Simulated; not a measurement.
# C4H6: rigid scan of one bond length

How does the energy of C4H6 change as one bond is stretched? Aim: a rigid scan of one bond length, for C4H6, run from a script. SMILES: CC#CC.

Computed with an electronic-structure code through its Python package. Level of theory: CAM-B3LYP/6-31G*.

### Step 1. Starting point

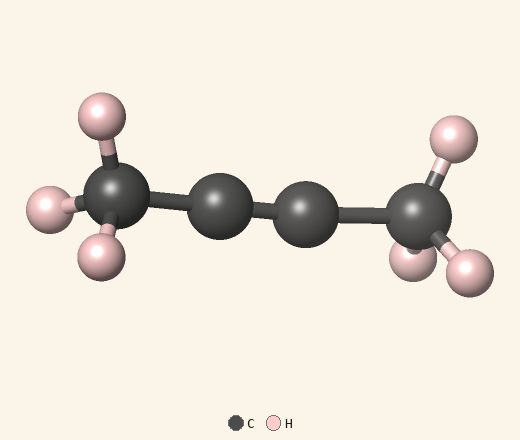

The starting structure, viewed from a chosen angle; carbon dark grey, hydrogen pink.

No structure file is read: the coordinates are typed or built in the script.

### Step 2. The script

c4h6_scan.py reads:

```python
"""Stretching a bond of C4H6, the rest held rigid."""

import dft
import numpy as np

GEOMETRY = """
C    -0.95930    1.17990   -1.31180
C    -0.30240    0.34920   -0.38850
C     0.25060   -0.36290    0.36690
C     1.06660   -1.22650    1.31310
H    -1.55500    0.62900   -2.08220
H    -1.72500    1.87650   -0.79700
H    -0.28020    1.87610   -1.85340
H     2.10730   -1.20860    1.11350
H     0.83630   -0.89530    2.39130
H     0.64420   -2.26850    1.25100
"""


def main() -> None:
    geometry = dft.Crystal.molecule()
    for line in GEOMETRY.strip().splitlines():
        symbol, *xyz = line.split()
        geometry = geometry.atom(symbol, [float(v) for v in xyz])

    symbols = [site.symbol for site in geometry.cartesian_sites]
    start = np.array([site.position_ang for site in geometry.cartesian_sites])
    axis = (start[7] - start[3]) / np.linalg.norm(start[7] - start[3])
    moving = [7]
    lengths, energies = [0.933, 0.975, 1.017, 1.06, 1.102, 1.145, 1.187, 1.251], []
    for length in lengths:
        xyz = start.copy()
        xyz[moving] += (length - np.linalg.norm(start[7] - start[3])) * axis
        point = dft.Crystal.molecule()
        for symbol, place in zip(symbols, xyz):
            point = point.atom(symbol, place.tolist())
        job = point.calculation()
        job = job.basis(gaussian="6-31G*")
        job = job.functional("CAM-B3LYP")
        job = job.scf(lower_state_search="light")
        r = job.run().report
        energies.append(r["free_energy_ev"])
        print(f"r = {length:6.3f} A  E = {energies[-1]:.5f} eV  <S^2> = {abs(r['mean_field']['state']['spin_squared']):.3f}")

    # quartic fit about the minimum
    fit = np.polynomial.Polynomial.fit(lengths, np.array(energies) - min(energies), 4).convert()
    roots = [r.real for r in fit.deriv().roots() if abs(r.imag) < 1e-9 and fit.deriv(2)(r.real) > 0]
    r_e = min(roots, key=lambda r: abs(r - lengths[int(np.argmin(energies))]))
    print(f"minimum of the fit at {r_e:.4f} A, force constant {fit.deriv(2)(r_e):.2f} eV/A^2")


if __name__ == "__main__":
    main()
```

### Step 3. The input behind the calls

The package turns the script's settings into the engine's input (first run):

```yaml
crystal:
  periodic: [false, false, false]
  atoms:
    - { symbol: C, position_ang: [-0.9593, 1.1799, -1.3118] }
    - { symbol: C, position_ang: [-0.3024, 0.3492, -0.3885] }
    - { symbol: C, position_ang: [0.2506, -0.3629, 0.3669] }
    - { symbol: C, position_ang: [1.0666, -1.2265, 1.3131] }
    - { symbol: H, position_ang: [-1.555, 0.629, -2.0822] }
    - { symbol: H, position_ang: [-1.725, 1.8765, -0.797] }
    - { symbol: H, position_ang: [-0.2802, 1.8761, -1.8534] }
    - { symbol: H, position_ang: [1.9827684938860985, -1.2107419371187074, 1.137384393792961] }
    - { symbol: H, position_ang: [0.8363, -0.8953, 2.3913] }
    - { symbol: H, position_ang: [0.6442, -2.2685, 1.251] }
basis:
  gaussian:
    orbitals: "6-31G*"
hamiltonian:
  xc: cam_b3lyp
scf:
  lower_state_search: light
```

### Step 4. The run

On the command line:

```console
python c4h6_scan.py
```

Standard output:

```text
r =  0.933 A  E = -4240.67526 eV  <S^2> = 0.000
r =  0.975 A  E = -4240.97390 eV  <S^2> = 0.000
r =  1.017 A  E = -4241.15460 eV  <S^2> = 0.000
r =  1.060 A  E = -4241.24304 eV  <S^2> = 0.000
r =  1.102 A  E = -4241.25512 eV  <S^2> = 0.000
r =  1.145 A  E = -4241.20797 eV  <S^2> = 0.000
r =  1.187 A  E = -4241.11661 eV  <S^2> = 0.000
r =  1.251 A  E = -4240.91373 eV  <S^2> = 0.000
minimum of the fit at 1.0883 A, force constant 35.12 eV/A^2
```

Run time: 14 s. Hardware: 1 thread of Arm Neoverse V1, shared host; peak memory 0.21 GiB.

### Step 5. What changed from run to run

The engine's inputs for some of the other runs:

Run 4, against run 1:

```diff
@@ -11 +11 @@
-    - { symbol: H, position_ang: [1.9827684938860985, -1.2107419371187074, 1.137384393792961] }
+    - { symbol: H, position_ang: [2.107477388552266, -1.208596948923719, 1.1134659779426996] }
```

Run 6, against run 1:

```diff
@@ -11 +11 @@
-    - { symbol: H, position_ang: [1.9827684938860985, -1.2107419371187074, 1.137384393792961] }
+    - { symbol: H, position_ang: [2.1909439715965515, -1.2071613269034511, 1.097457589381501] }
```

Run 8, against run 1:

```diff
@@ -11 +11 @@
-    - { symbol: H, position_ang: [1.9827684938860985, -1.2107419371187074, 1.137384393792961] }
+    - { symbol: H, position_ang: [2.295031710451778, -1.2053710217958231, 1.077494187175771] }
```

### Step 6. What each run gave

One row for each of the 8 runs:

```tsv
run	distance (Å)	energy from run 5 (eV)	SCF cycles	CPU time (s)
1	0.93	0.5799	16	1.7
2	0.97	0.2812	16	1.7
3	1.02	0.1005	16	1.7
4	1.06	0.0121	16	1.7
5	1.10	0.0000	16	1.7
6	1.15	0.0472	16	1.7
7	1.19	0.1385	16	1.7
8	1.25	0.3414	16	1.7
```

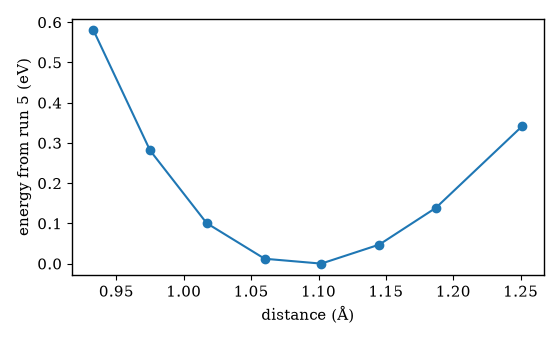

Energy against distance; lines join the points.

### Step 7. What came out

| quantity | value |
| --- | --- |
| bond length at the fit's minimum | 1.0883 Å |
| runs compared | 8 |
| range of energy | 0.580 eV |
| lowest point, distance (Å) | 1.10 |

In words: The lowest point, at 1.10, lies inside the range. The ends stand 0.58 and 0.341 eV above it. The distance scanned is the script's pair 3, 7. The rest of the molecule is held rigid at a force-field or estimated start geometry, and the basis set is modest; single-reference methods fail as a bond breaks. The orbitals are restricted, so S² is zero by construction.
